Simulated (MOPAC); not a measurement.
## Geometry relaxation, with input and output: BH2Cl (charge +1)

The run: geometry relaxation of BH2Cl, charge +1, multiplicity 2. Method and program: PM6, unrestricted (MOPAC 23.2.5).

The geometry was optimised with PM6.

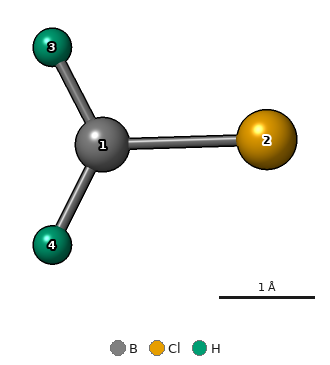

The structure as given in the input (ball-and-stick view, seen at a tilt; atoms are numbered from 1 in the order of the input).

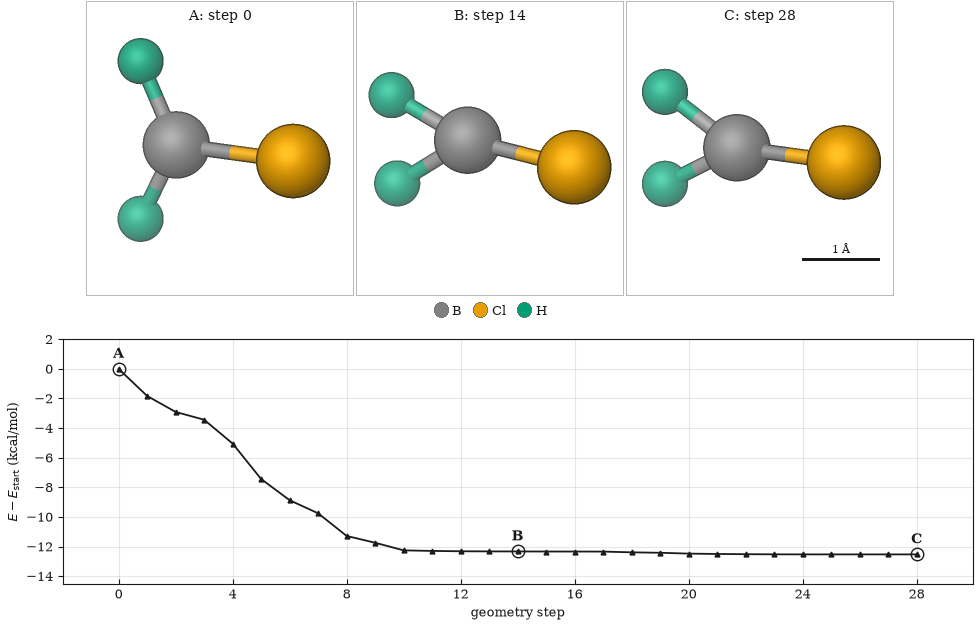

Frames of the relaxation (ball-and-stick view, seen at a tilt) above the curves, on which the letters mark them (steps are counted from 0).

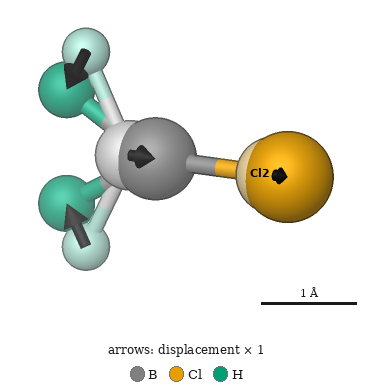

Start (faint) and end (solid) with the displacements as black arrows, at true length (ball-and-stick view, seen at a tilt). The two geometries are laid on each other by the best rigid fit. After 28 geometry steps the energy has fallen by 12.5 kcal/mol. The largest force component goes from 1.8 to 0.00065 eV/Å. The largest moves after the best rigid fit, 0.50 Å, are those of H3 and H4. Largest moves by element: H 0.50 Å, B 0.31 Å, Cl 0.16 Å. Among the contacts that change: B1–Cl2 1.757 → 1.610 Å, B1–H3 1.185 → 1.244 Å. Among the angles that change: H3–B1–H4 126.1° → 59.4°, Cl2–B1–H3 117.0° → 150.3°. (Atoms are counted from 1 in the order of the input.)

These pictures come from the run below.

Input file (input.mop):
```
PM6 CHARGE=1 UHF DOUBLET CYCLES=300 GNORM=0.05 DISP AUX(PRECISION=6) THREADS=1
PM6 optimise

B -0.127232 1 0.027191 1 -0.077924 1
Cl 1.378656 1 -0.398082 1 0.721417 1
H -1.096557 1 -0.569471 1 0.250014 1
H -0.078570 1 0.883855 1 -0.894563 1
```

Launched with:
```bash
mopac input.mop
```

What the program printed:
```
MOPAC v23.2.5
PM6 CALCULATION RESULTS

 *  PM6        - The PM6 Hamiltonian to be used
 *  DOUBLET    - SPIN STATE DEFINED AS A DOUBLET
 *  UHF        - UNRESTRICTED HARTREE-FOCK CALCULATION
 *
 *
 *
 *                 CHARGE ON SYSTEM = +1
 *
 *
 *
 *  THREADS=1  - MULTI-THREADING NOT USED
 *  CYCLES=    - DO A MAXIMUM OF 300 STEPS
 *  GNORM      - EXIT WHEN GRADIENT NORM DROPS BELOW 0.050
 *  AUX        - OUTPUT AUXILIARY INFORMATION
 *  DISP       - PRINT DISPERSION AND HYDROGEN BOND ENERGIES
PM6 CHARGE=1 UHF DOUBLET CYCLES=300 GNORM=0.05 DISP AUX(PRECISION=6) THREADS=1
 PM6 optimise

   ATOM   CHEMICAL          X               Y               Z
  NUMBER   SYMBOL      (ANGSTROMS)     (ANGSTROMS)     (ANGSTROMS)

     1       B         -0.12723200  *   0.02719100  *  -0.07792400  *
     2      Cl          1.37865600  *  -0.39808200  *   0.72141700  *
     3       H         -1.09655700  *  -0.56947100  *   0.25001400  *
     4       H         -0.07857000  *   0.88385500  *  -0.89456300  *

          CARTESIAN COORDINATES

    NO.       ATOM           X           Y           Z

     1         B         -0.1272      0.0272     -0.0779
     2        Cl          1.3787     -0.3981      0.7214
     3         H         -1.0966     -0.5695      0.2500
     4         H         -0.0786      0.8839     -0.8946

           Empirical Formula: H2 B Cl  =     4 atoms

      MOLECULAR POINT GROUP   :   C2v

 DOUBLET STATE CALCULATION

          UHF CALCULATION, NO. OF ALPHA ELECTRONS =    6
                           NO. OF BETA  ELECTRONS =    5

          Geometry optimization using EF

          DIAGONAL MATRIX USED AS START HESSIAN

 CYCLE:     1 TIME:   0.008 TIME LEFT:  2.00D  GRAD.:    58.670 HEAT:  229.7630
 CYCLE:     2 TIME:   0.000 TIME LEFT:  2.00D  GRAD.:    37.395 HEAT:  227.9323
 CYCLE:     3 TIME:   0.000 TIME LEFT:  2.00D  GRAD.:    22.742 HEAT:  226.8538
 CYCLE:     4 TIME:   0.000 TIME LEFT:  2.00D  GRAD.:    19.864 HEAT:  226.3261
 CYCLE:     5 TIME:   0.008 TIME LEFT:  2.00D  GRAD.:    26.055 HEAT:  224.7163
 CYCLE:     6 TIME:   0.000 TIME LEFT:  2.00D  GRAD.:    22.441 HEAT:  222.3219
 CYCLE:     7 TIME:   0.000 TIME LEFT:  2.00D  GRAD.:    43.030 HEAT:  220.8905
 CYCLE:     8 TIME:   0.000 TIME LEFT:  2.00D  GRAD.:    38.188 HEAT:  220.0045
 CYCLE:     9 TIME:   0.008 TIME LEFT:  2.00D  GRAD.:    31.684 HEAT:  218.4786
 CYCLE:    10 TIME:   0.000 TIME LEFT:  2.00D  GRAD.:    43.003 HEAT:  218.0172
 CYCLE:    11 TIME:   0.000 TIME LEFT:  2.00D  GRAD.:     7.545 HEAT:  217.5042
 CYCLE:    12 TIME:   0.000 TIME LEFT:  2.00D  GRAD.:     4.480 HEAT:  217.4652
 CYCLE:    13 TIME:   0.000 TIME LEFT:  2.00D  GRAD.:     2.963 HEAT:  217.4419
 CYCLE:    14 TIME:   0.000 TIME LEFT:  2.00D  GRAD.:     1.257 HEAT:  217.4336
 CYCLE:    15 TIME:   0.008 TIME LEFT:  2.00D  GRAD.:     1.142 HEAT:  217.4301
 CYCLE:    16 TIME:   0.000 TIME LEFT:  2.00D  GRAD.:     1.752 HEAT:  217.4253
 CYCLE:    17 TIME:   0.000 TIME LEFT:  2.00D  GRAD.:     2.862 HEAT:  217.4240
 CYCLE:    18 TIME:   0.000 TIME LEFT:  2.00D  GRAD.:     1.900 HEAT:  217.4210
 CYCLE:    19 TIME:   0.008 TIME LEFT:  2.00D  GRAD.:     5.951 HEAT:  217.3699
 CYCLE:    20 TIME:   0.000 TIME LEFT:  2.00D  GRAD.:    14.502 HEAT:  217.3407
 CYCLE:    21 TIME:   0.000 TIME LEFT:  2.00D  GRAD.:     8.470 HEAT:  217.2841
 CYCLE:    22 TIME:   0.008 TIME LEFT:  2.00D  GRAD.:     5.715 HEAT:  217.2592
 CYCLE:    23 TIME:   0.000 TIME LEFT:  2.00D  GRAD.:     1.681 HEAT:  217.2442
 CYCLE:    24 TIME:   0.008 TIME LEFT:  2.00D  GRAD.:     1.176 HEAT:  217.2356
 CYCLE:    25 TIME:   0.000 TIME LEFT:  2.00D  GRAD.:     0.419 HEAT:  217.2317
 CYCLE:    26 TIME:   0.000 TIME LEFT:  2.00D  GRAD.:     0.301 HEAT:  217.2310
 CYCLE:    27 TIME:   0.000 TIME LEFT:  2.00D  GRAD.:     0.103 HEAT:  217.2309
 CYCLE:    28 TIME:   0.000 TIME LEFT:  2.00D  GRAD.:     0.069 HEAT:  217.2309
 CYCLE:    29 TIME:   0.000 TIME LEFT:  2.00D  GRAD.:     0.026 HEAT:  217.2308

     GRADIENT =  0.02648 IS LESS THAN CUTOFF =  0.05000

 -------------------------------------------------------------------------------
 PM6 CHARGE=1 UHF DOUBLET CYCLES=300 GNORM=0.05 DISP AUX(PRECISION=6) THREADS=1
 PM6 optimise

     GEOMETRY OPTIMISED USING EIGENVECTOR FOLLOWING (EF).
     SCF FIELD WAS ACHIEVED

                              PM6 CALCULATION

          FINAL HEAT OF FORMATION =        217.23084 KCAL/MOL =     908.89382 KJ/MOL

          TOTAL ENERGY            =      -7544.95702 KCAL/MOL = ELECTRONIC ENERGY + CORE-CORE REPULSION
          ENERGY OF ATOMS         =       7762.18786 KCAL/MOL
                              SUM =        217.23084 KCAL/MOL
          DISPERSION ENERGY       =          0.00000 KCAL/MOL
                              SUM =        217.23084 KCAL/MOL = FINAL HEAT OF FORMATION

          TOTAL ENERGY            =       -327.18030 EV
          ELECTRONIC ENERGY       =       -597.79665 EV
          CORE-CORE REPULSION     =        270.61634 EV
          COSMO AREA              =         76.49 SQUARE ANGSTROMS
          COSMO VOLUME            =         59.11 CUBIC ANGSTROMS

          GRADIENT NORM           =          0.02648          =       0.01324 PER ATOM
          IONIZATION POTENTIAL    =         15.484185 EV
          ALPHA SOMO LUMO (EV)    =        -15.484 -6.937
          BETA  SOMO LUMO (EV)    =        -18.422 -7.651
          NO. OF ALPHA ELECTRONS  =          6
          NO. OF BETA  ELECTRONS  =          5
          MOLECULAR WEIGHT        =         48.2788         POINT GROUP:  C2v

          MOLECULAR DIMENSIONS (Angstroms)

            Atom       Atom       Distance
            H     4   Cl     2     2.75998
            H     3   Cl     2     1.20039
           Cl     2    B     1     0.00011

          SCF CALCULATIONS        =         39

          WALL-CLOCK TIME         =      0.062 SECONDS
          COMPUTATION TIME        =      0.060 SECONDS

   ATOM   CHEMICAL          X               Y               Z
  NUMBER   SYMBOL      (ANGSTROMS)     (ANGSTROMS)     (ANGSTROMS)

     1       B          0.02158553  *  -0.01871395  *   0.00215108  *
     2      Cl          1.40414112  *  -0.39943216  *   0.73325305  *
     3       H         -1.20063816  *  -0.18863765  *  -0.15353497  *
     4       H         -0.61300693  *   0.66136550  *  -0.82345358  *

                             CARTESIAN COORDINATES

   1    B        0.021585531    -0.018713946     0.002151079
   2   Cl        1.404141122    -0.399432163     0.733253054
   3    H       -1.200638157    -0.188637655    -0.153534967
   4    H       -0.613006928     0.661365495    -0.823453578

           Empirical Formula: H2 B Cl  =     4 atoms

      MOLECULAR POINT GROUP   :   C2v

          ALPHA EIGENVALUES
 -32.11064 -26.26782 -22.25726 -19.21710 -18.64728 -15.48418  -6.93726  -6.64252
  -3.57180  -2.94522  75.43740  75.63450  75.64122  76.22931  76.22950

           BETA EIGENVALUES
 -31.62307 -25.05095 -21.83677 -18.55946 -18.42160  -7.65118  -6.59241  -6.40813
  -2.57850  -2.11260  75.46584  75.63568  75.80310  76.38956  76.39915

              NET ATOMIC CHARGES AND DIPOLE CONTRIBUTIONS

  ATOM NO.   TYPE          CHARGE      No. of ELECS.   s-Pop       p-Pop       d-Pop
    1          B           0.338856        2.6611     1.00752     1.65363
    2         Cl           0.324112        6.6759     1.99064     4.68230     0.00295
    3          H           0.168424        0.8316     0.83158
    4          H           0.168608        0.8314     0.83139
 DIPOLE           X         Y         Z       TOTAL
 POINT-CHG.    -4.041     1.112    -2.137     4.704
 HYBRID        -0.101     0.028    -0.053     0.118
 SUM           -4.142     1.140    -2.190     4.822

          ATOMIC ORBITAL ELECTRON POPULATIONS

     Atom    s        px        py        pz      x^2-y^2     xz        z^2       yz        xy
    1  B   1.00752   0.71223   0.46943   0.47197
    2 Cl   1.99064   1.29464   1.74810   1.63956   0.00084   0.00093   0.00036   0.00023   0.00059
    3  H   0.83158
    4  H   0.83139

                    (SZ)    =    0.500000
                    (S**2)  =    0.754711

          ATOMIC ORBITAL SPIN POPULATIONS

    Atom   Total    s     px     py     pz   x^2-y^2  xz     z^2    yz     xy
         Atomic
    1  B  0.3474 -0.009  0.074  0.175  0.108
    2 Cl  0.1171  0.001  0.018  0.063  0.035  0.000  0.000  0.000  0.000  0.000
    3  H  0.2680  0.268
    4  H  0.2676  0.268

 *                    *
 * JOB ENDED NORMALLY *
 *                    *

 TOTAL JOB TIME:             0.06 SECONDS

 == MOPAC DONE ==
```

Trajectory as extended XYZ (Å, eV, eV/Å), 29 frames, from step=0 to step=28:
```
4
Properties=species:S:1:pos:R:3:forces:R:3 step=0 energy=9.96347
B    -0.1272    0.0272   -0.0779    1.7580  -0.4961   0.9342
Cl    1.3787   -0.3981    0.7214   -1.0799   0.3048  -0.5730
H    -1.0966   -0.5695    0.2500   -0.5444  -0.1972   0.0506
H    -0.0786    0.8839   -0.8946   -0.1337   0.3885  -0.4117
4
Properties=species:S:1:pos:R:3:forces:R:3 step=1 energy=9.88408
B    -0.0778    0.0097   -0.0200    0.4673   0.4431  -0.6415
Cl    1.3528   -0.3908    0.7040    0.2368   0.0767   0.0827
H    -1.1077   -0.5775    0.2195   -0.3662   0.2829  -0.2711
H    -0.0759    0.9057   -0.9504   -0.3379  -0.8026   0.8298
4
Properties=species:S:1:pos:R:3:forces:R:3 step=2 energy=9.83731
B    -0.0618    0.0110   -0.0307   -0.1214  -0.1302  -0.0716
Cl    1.3471   -0.3880    0.7020    0.5920  -0.1412   0.3416
H    -1.1186   -0.5674    0.2221   -0.0309   0.3780  -0.3135
H    -0.0834    0.8747   -0.9060   -0.4396  -0.1066   0.0435
4
Properties=species:S:1:pos:R:3:forces:R:3 step=3 energy=9.81443
B    -0.0669    0.0075   -0.0300    0.4031  -0.2318   0.1935
Cl    1.3534   -0.3879    0.7038    0.2895  -0.0664   0.1864
H    -1.1242   -0.5429    0.1989   -0.2946   0.1859  -0.2096
H    -0.0989    0.8616   -0.8958   -0.3980   0.1124  -0.1703
4
Properties=species:S:1:pos:R:3:forces:R:3 step=4 energy=9.74462
B    -0.0558   -0.0106   -0.0035    0.6045  -0.2412   0.2211
Cl    1.3627   -0.3846    0.7022    0.3357  -0.0805   0.2343
H    -1.1590   -0.4672    0.1094   -0.5338   0.0758  -0.1569
H    -0.1552    0.8254   -0.8837   -0.4063   0.2460  -0.2985
4
Properties=species:S:1:pos:R:3:forces:R:3 step=5 energy=9.64079
B    -0.0374   -0.0362    0.0309   -0.2458  -0.0720  -0.2230
Cl    1.3775   -0.3812    0.7024    0.5319  -0.1870   0.4018
H    -1.2190   -0.3657   -0.0105    0.1670   0.3017  -0.1612
H    -0.2436    0.7873   -0.8777   -0.4531  -0.0428  -0.0175
4
Properties=species:S:1:pos:R:3:forces:R:3 step=6 energy=9.57872
B    -0.0303   -0.0612    0.0512   -0.9727   0.1978  -0.6548
Cl    1.4001   -0.3801    0.7088    0.1980  -0.1643   0.2764
H    -1.2748   -0.2583   -0.1218    1.1452   0.3930   0.0044
H    -0.3449    0.7552   -0.8710   -0.3705  -0.4266   0.3740
4
Properties=species:S:1:pos:R:3:forces:R:3 step=7 energy=9.54030
B    -0.0335   -0.0727    0.0454   -0.5030   0.2170  -0.3901
Cl    1.4143   -0.3808    0.7169   -0.4250  -0.0516  -0.0422
H    -1.2877   -0.2000   -0.1614    1.2415   0.3026   0.0410
H    -0.4057    0.7392   -0.8600   -0.3135  -0.4680   0.3913
4
Properties=species:S:1:pos:R:3:forces:R:3 step=8 energy=9.47413
B    -0.0247   -0.0943    0.0394   -0.2847   0.0797   0.0853
Cl    1.4281   -0.3798    0.7260   -0.6429   0.0107  -0.2625
H    -1.2808   -0.0799   -0.2398    1.1132   0.0038   0.1676
H    -0.5232    0.6839   -0.8158   -0.1856  -0.0941   0.0096
4
Properties=species:S:1:pos:R:3:forces:R:3 step=9 energy=9.45412
B    -0.0299   -0.0886    0.0235    1.3335  -0.1804   0.7640
Cl    1.4225   -0.3809    0.7279   -0.8150   0.0581  -0.3927
H    -1.2268   -0.0939   -0.1996   -0.2971  -0.0628  -0.0939
H    -0.5273    0.6859   -0.8153   -0.2213   0.1851  -0.2775
4
Properties=species:S:1:pos:R:3:forces:R:3 step=10 energy=9.43188
B    -0.0169   -0.0923    0.0418    0.1361   0.0172   0.1876
Cl    1.4171   -0.3796    0.7225   -0.0795  -0.0463  -0.0457
H    -1.2227   -0.0786   -0.2296    0.0179  -0.0711   0.0048
H    -0.5418    0.6750   -0.8133   -0.0745   0.1002  -0.1467
4
Properties=species:S:1:pos:R:3:forces:R:3 step=11 energy=9.43019
B    -0.0166   -0.0881    0.0478   -0.0539   0.1205  -0.0300
Cl    1.4150   -0.3804    0.7204    0.0523  -0.0651   0.0349
H    -1.2193   -0.0945   -0.2267    0.0611  -0.0007  -0.0242
H    -0.5337    0.6814   -0.8233   -0.0594  -0.0547   0.0193
4
Properties=species:S:1:pos:R:3:forces:R:3 step=12 energy=9.42918
B    -0.0163   -0.0862    0.0504   -0.0310   0.0899  -0.0312
Cl    1.4160   -0.3813    0.7206    0.0459  -0.0390   0.0231
H    -1.2154   -0.0910   -0.2352   -0.0063  -0.0139  -0.0135
H    -0.5447    0.6773   -0.8244   -0.0086  -0.0370   0.0216
4
Properties=species:S:1:pos:R:3:forces:R:3 step=13 energy=9.42881
B    -0.0167   -0.0831    0.0516    0.0121   0.0442  -0.0079
Cl    1.4169   -0.3823    0.7207   -0.0017  -0.0177   0.0028
H    -1.2152   -0.0926   -0.2397   -0.0100  -0.0158   0.0011
H    -0.5488    0.6744   -0.8252   -0.0004  -0.0107   0.0040
4
Properties=species:S:1:pos:R:3:forces:R:3 step=14 energy=9.42866
B    -0.0168   -0.0796    0.0526    0.0332   0.0199  -0.0130
Cl    1.4170   -0.3831    0.7206   -0.0203  -0.0079   0.0026
H    -1.2148   -0.0975   -0.2406   -0.0095  -0.0102   0.0095
H    -0.5493    0.6730   -0.8264   -0.0034  -0.0019   0.0008
4
Properties=species:S:1:pos:R:3:forces:R:3 step=15 energy=9.42845
B    -0.0163   -0.0758    0.0521    0.0557   0.0118  -0.0260
Cl    1.4166   -0.3840    0.7206   -0.0313  -0.0048   0.0088
H    -1.2145   -0.1041   -0.2383   -0.0159  -0.0104   0.0181
H    -0.5489    0.6722   -0.8273   -0.0084   0.0033  -0.0009
4
Properties=species:S:1:pos:R:3:forces:R:3 step=16 energy=9.42840
B    -0.0145   -0.0763    0.0514   -0.0556   0.0468  -0.0763
Cl    1.4159   -0.3838    0.7207    0.0273  -0.0203   0.0335
H    -1.2153   -0.1039   -0.2365    0.0270  -0.0101   0.0241
H    -0.5497    0.6727   -0.8271    0.0013  -0.0164   0.0186
4
Properties=species:S:1:pos:R:3:forces:R:3 step=17 energy=9.42827
B    -0.0145   -0.0753    0.0508   -0.0202   0.0331  -0.0564
Cl    1.4159   -0.3841    0.7208    0.0081  -0.0167   0.0262
H    -1.2152   -0.1052   -0.2357    0.0163  -0.0122   0.0243
H    -0.5500    0.6722   -0.8269   -0.0042  -0.0042   0.0058
4
Properties=species:S:1:pos:R:3:forces:R:3 step=18 energy=9.42605
B    -0.0033   -0.0423    0.0401   -0.0665  -0.0531  -0.1351
Cl    1.4103   -0.3916    0.7225    0.0313  -0.0179   0.0932
H    -1.2145   -0.1617   -0.2055    0.1289   0.0430   0.0546
H    -0.5540    0.6654   -0.8321   -0.0936   0.0279  -0.0127
4
Properties=species:S:1:pos:R:3:forces:R:3 step=19 energy=9.42478
B     0.0000   -0.0371    0.0213    0.4357  -0.1507   0.2095
Cl    1.4115   -0.3940    0.7284   -0.2628   0.0442  -0.0895
H    -1.2127   -0.1640   -0.1869   -0.0499  -0.0274   0.0308
H    -0.5738    0.6647   -0.8237   -0.1230   0.1340  -0.1509
4
Properties=species:S:1:pos:R:3:forces:R:3 step=20 energy=9.42233
B     0.0092   -0.0232    0.0151    0.2119  -0.1457   0.1077
Cl    1.4078   -0.3975    0.7297   -0.1476   0.0328  -0.0334
H    -1.2090   -0.1858   -0.1707    0.0535   0.0286   0.0164
H    -0.5854    0.6617   -0.8275   -0.1179   0.0843  -0.0907
4
Properties=species:S:1:pos:R:3:forces:R:3 step=21 energy=9.42125
B     0.0135   -0.0262    0.0175   -0.1448   0.0141  -0.1297
Cl    1.4054   -0.3967    0.7287    0.0868  -0.0231   0.0751
H    -1.2055   -0.1834   -0.1704    0.0762   0.0335   0.0141
H    -0.5895    0.6645   -0.8298   -0.0182  -0.0244   0.0405
4
Properties=species:S:1:pos:R:3:forces:R:3 step=22 energy=9.42060
B     0.0125   -0.0272    0.0142    0.0530  -0.0036  -0.0309
Cl    1.4067   -0.3969    0.7301   -0.0247   0.0054   0.0078
H    -1.2036   -0.1790   -0.1699   -0.0230   0.0003   0.0093
H    -0.5954    0.6647   -0.8279   -0.0052  -0.0022   0.0137
4
Properties=species:S:1:pos:R:3:forces:R:3 step=23 energy=9.42023
B     0.0158   -0.0247    0.0087    0.0402  -0.0099   0.0032
Cl    1.4057   -0.3976    0.7314   -0.0231   0.0023  -0.0015
H    -1.2036   -0.1827   -0.1623   -0.0005   0.0033   0.0026
H    -0.6006    0.6644   -0.8253   -0.0167   0.0043  -0.0043
4
Properties=species:S:1:pos:R:3:forces:R:3 step=24 energy=9.42006
B     0.0196   -0.0224    0.0041   -0.0063   0.0116  -0.0039
Cl    1.4048   -0.3984    0.7327   -0.0020  -0.0034  -0.0007
H    -1.2023   -0.1848   -0.1565    0.0064  -0.0004   0.0000
H    -0.6085    0.6638   -0.8235    0.0019  -0.0077   0.0047
4
Properties=species:S:1:pos:R:3:forces:R:3 step=25 energy=9.42003
B     0.0211   -0.0195    0.0023    0.0033   0.0029   0.0021
Cl    1.4042   -0.3992    0.7332   -0.0046   0.0006  -0.0032
H    -1.2010   -0.1885   -0.1532    0.0019   0.0039  -0.0040
H    -0.6116    0.6626   -0.8237   -0.0006  -0.0074   0.0050
4
Properties=species:S:1:pos:R:3:forces:R:3 step=26 energy=9.42002
B     0.0213   -0.0194    0.0023    0.0015   0.0028   0.0009
Cl    1.4042   -0.3992    0.7332    0.0001  -0.0010  -0.0001
H    -1.2008   -0.1881   -0.1537   -0.0011   0.0005  -0.0011
H    -0.6121    0.6620   -0.8234   -0.0005  -0.0022   0.0003
4
Properties=species:S:1:pos:R:3:forces:R:3 step=27 energy=9.42002
B     0.0217   -0.0186    0.0020   -0.0008   0.0001   0.0002
Cl    1.4041   -0.3995    0.7333    0.0014  -0.0006   0.0009
H    -1.2006   -0.1887   -0.1534   -0.0008  -0.0004   0.0007
H    -0.6133    0.6612   -0.8233    0.0002   0.0010  -0.0017
4
Properties=species:S:1:pos:R:3:forces:R:3 step=28 energy=9.42002
B     0.0216   -0.0187    0.0022    0.0002   0.0003  -0.0004
Cl    1.4041   -0.3994    0.7333    0.0000   0.0000   0.0003
H    -1.2006   -0.1886   -0.1535   -0.0007   0.0001   0.0004
H    -0.6130    0.6614   -0.8235    0.0004  -0.0004  -0.0002
```

Results in brief:

```json
{"quantity": "outcome", "value": "converged"}
{"quantity": "total energy", "value": "−12.023654 hartree"}
{"quantity": "dispersion energy", "value": "0.000000 hartree"}
{"quantity": "heat of formation", "value": "217.23 kcal/mol"}
{"quantity": "basis functions", "value": "15"}
{"quantity": "largest force", "value": "0.001 eV/Å"}
{"quantity": "⟨S²⟩", "value": "0.755"}
{"quantity": "hardware", "value": "1 thread of Arm Neoverse V1, 24 GiB of memory available, shared host"}
{"quantity": "peak memory", "value": "0.083 GiB"}
```

MOPAC's energies along a path are heats of formation.
